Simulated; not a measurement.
Geometry relaxation, with input and output: HF

System: HF.
Method: RHF/def2-SVPD.

Figures and captions count atoms from 1; the log counts them from 0 in places.

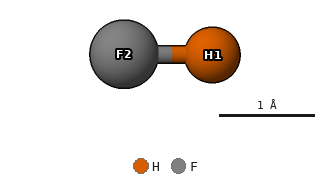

*The starting structure (ball-and-stick view, seen on its broad side; atoms are numbered from 1 in the order of the input).*

Bond lengths as drawn: F–H 0.93 Å.

Key numbers

| quantity | value |
| --- | --- |
| outcome | converged |
| total energy | −2719.6584 eV |
| mean-field energy | −2719.6584 eV |
| largest force (length of the vector) at the end | under 0.001 eV/Å |
| hardware | 1 thread of Intel Xeon @ 2.50GHz (Skylake/Cascade Lake), 64 GiB of memory available, shared host |
| wall time | 0.54 s |
| peak memory | 0.092 GiB |

Input
```yaml
crystal:
  periodic: [false, false, false]
  atoms:
    - { symbol: H, position_ang: [0.0, 0.0, 0.038757] }
    - { symbol: F, position_ang: [0.0, 0.0, 0.971243] }
basis:
  gaussian: { orbitals: def2-SVPD }
hamiltonian:
  xc: hf
output:
  forces: true
relax:
  f_tol: 0.003
  max_steps: 120
```

Launched with:
```bash
dft run input.yaml --threads 1 --pin off --max-ram 2560MiB --backend cpu --events-out ev --progress --plain --runs-dir out
```

What the program printed
```
The last accepted step is kept in [file] (removed where the run ends without a failure and the disk answers)
Engine: dft, x86_64-unknown-linux-gnu
Functional definition: HF
  exchange = exact_x
  correlation = 0
275 factors; their error is unknown
mean field evaluation 1: about -2718.5552 eV, gradient 2.4e1 eV
mean field evaluation 2: about -2719.2102 eV, gradient 1.4e1 eV
mean field evaluation 4: about -2719.4907 eV, gradient 3.2e-1 eV
mean field evaluation 8: about -2719.6238 eV, gradient 5.8e-4 eV
mean field -2719.62379492 eV, -99.9443310361 hartree, gradient 1.7e-5 eV, S^2 0.000000; 0 other end points of the search recorded, 0 dependent functions left out
the calculation of the forces begins
reference -2719.62379492 eV, -99.9443310361 hartree; 5, 5 occupied and 26, 26 virtual orbitals, 275 factors
relax step   1: F+E_penalty+E_count = -2719.62379492 eV  Δ(F+E_penalty+E_count) = +0.000e0 eV  max|allowed force component| = 2.043e0 eV/Å  Δτ_max = 0.0000 Å  (27 SCF iters, accepted)
these checks for a lower state are left out or cut short: starts, cluster_reference, orbital_swaps, neighbouring_geometries, increment
275 factors; their error is unknown
mean field evaluation 16: about -2719.6577 eV, gradient 1.7e-4 eV
mean field -2719.65766905 eV, -99.9455758874 hartree, gradient 3.9e-6 eV, S^2 0.000000; 0 other end points of the search recorded, 0 dependent functions left out
the calculation of the forces begins
reference -2719.65766905 eV, -99.9455758874 hartree; 5, 5 occupied and 26, 26 virtual orbitals, 275 factors
relax step   2: F+E_penalty+E_count = -2719.65766905 eV  Δ(F+E_penalty+E_count) = -3.387e-2 eV  max|allowed force component| = 3.252e-1 eV/Å  Δτ_max = 0.0139 Å  (26 SCF iters, accepted)
these checks for a lower state are left out or cut short: starts, cluster_reference, orbital_swaps, neighbouring_geometries, increment
275 factors; their error is unknown
mean field -2719.65842923 eV, -99.9456038234 hartree, gradient 4.0e-6 eV, S^2 0.000000; 0 other end points of the search recorded, 0 dependent functions left out
the calculation of the forces begins
reference -2719.65842923 eV, -99.9456038234 hartree; 5, 5 occupied and 26, 26 virtual orbitals, 275 factors
relax step   3: F+E_penalty+E_count = -2719.65842923 eV  Δ(F+E_penalty+E_count) = -7.602e-4 eV  max|allowed force component| = 2.899e-2 eV/Å  Δτ_max = 0.0025 Å  (27 SCF iters, accepted)
these checks for a lower state are left out or cut short: starts, cluster_reference, orbital_swaps, neighbouring_geometries, increment
275 factors; their error is unknown
mean field evaluation 32: about -2719.6584 eV, gradient 4.0e-6 eV
mean field -2719.65843468 eV, -99.9456040238 hartree, gradient 4.0e-6 eV, S^2 0.000000; 0 other end points of the search recorded, 0 dependent functions left out
the calculation of the forces begins
reference -2719.65843468 eV, -99.9456040238 hartree; 5, 5 occupied and 26, 26 virtual orbitals, 275 factors
relax step   4: F+E_penalty+E_count = -2719.65843468 eV  Δ(F+E_penalty+E_count) = -5.453e-6 eV  max|allowed force component| = 8.264e-3 eV/Å  Δτ_max = 0.0003 Å  (27 SCF iters, accepted)
these checks for a lower state are left out or cut short: starts, cluster_reference, orbital_swaps, neighbouring_geometries, increment
275 factors; their error is unknown
mean field -2719.65843516 eV, -99.9456040416 hartree, gradient 4.0e-6 eV, S^2 0.000000; 0 other end points of the search recorded, 0 dependent functions left out
the calculation of the forces begins
reference -2719.65843516 eV, -99.9456040416 hartree; 5, 5 occupied and 26, 26 virtual orbitals, 275 factors
relax step   5: F+E_penalty+E_count = -2719.65843516 eV  Δ(F+E_penalty+E_count) = -4.837e-7 eV  max|allowed force component| = 7.173e-6 eV/Å  Δτ_max = 0.0001 Å  (27 SCF iters, accepted)
```

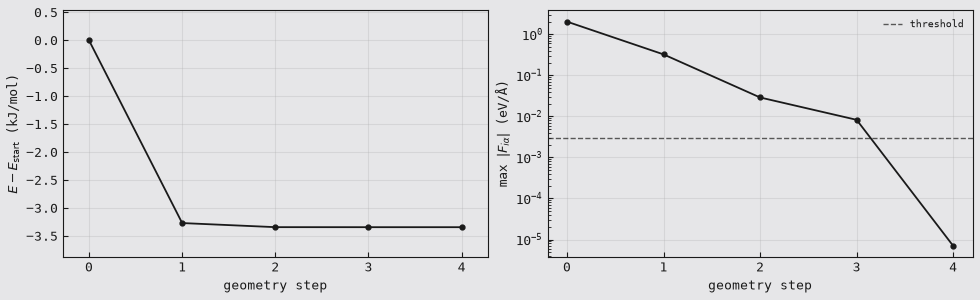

*Progress of the relaxation, step by step (the first geometry is step 0 here and step 1 in the log).*

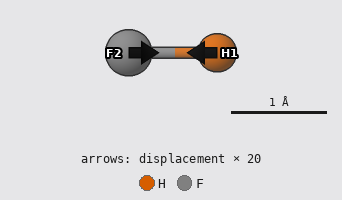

*The starting structure with the displacements as black arrows, magnified 20 times (ball-and-stick view, seen on its broad side). The two geometries are laid on each other by the best rigid fit.*

Over 4 geometry steps the energy falls by 3.34 kJ/mol. The largest force component goes from 2 to under 0.0001 eV/Å. The largest moves after the best rigid fit, 0.016 Å, are those of H1 and F2. By element the largest moves are H 0.016 Å, F 0.016 Å. Among the contacts that change: H1–F2 0.932 → 0.900 Å. (Atoms are counted from 1 in the order of the input.)

```
275 factors; their error is unknown
mean field -2719.65843516 eV, -99.9456040416 hartree, gradient 4.0e-6 eV, S^2 0.000000; 1 other end points of the search recorded, 0 dependent functions left out
the calculation of the forces begins
reference -2719.65843516 eV, -99.9456040416 hartree; 5, 5 occupied and 26, 26 virtual orbitals, 275 factors
Total energy: -2719.65843516 eV, -99.9456040416 hartree
Atom 0 at     0.000000     0.000000     0.055048 Å, force     0.000000    -0.000000     0.000007 eV/Å
Atom 1 at    -0.000000    -0.000000     0.954952 Å, force    -0.000000     0.000000    -0.000007 eV/Å
Dipole moment:     0.000000     0.000000    -0.400983 e Å
```

Trajectory as extended XYZ (Å, eV, eV/Å), 5 frames, from step=1 to step=5
```
2
Properties=species:S:1:pos:R:3:forces:R:3 step=1 energy=-2719.62379
H     0.0000    0.0000    0.0388    0.0000   0.0000   2.0435
F     0.0000    0.0000    0.9712    0.0000   0.0000  -2.0435
2
Properties=species:S:1:pos:R:3:forces:R:3 step=2 energy=-2719.65767
H     0.0000    0.0000    0.0527    0.0000   0.0000   0.3252
F     0.0000    0.0000    0.9573    0.0000   0.0000  -0.3252
2
Properties=species:S:1:pos:R:3:forces:R:3 step=3 energy=-2719.65843
H     0.0000    0.0000    0.0553    0.0000   0.0000  -0.0290
F     0.0000    0.0000    0.9547    0.0000   0.0000   0.0290
2
Properties=species:S:1:pos:R:3:forces:R:3 step=4 energy=-2719.65843
H     0.0000    0.0000    0.0550    0.0000   0.0000   0.0083
F     0.0000    0.0000    0.9550    0.0000   0.0000  -0.0083
2
Properties=species:S:1:pos:R:3:forces:R:3 step=5 energy=-2719.65843
H     0.0000    0.0000    0.0550    0.0000   0.0000   0.0000
F     0.0000    0.0000    0.9550    0.0000   0.0000   0.0000
```
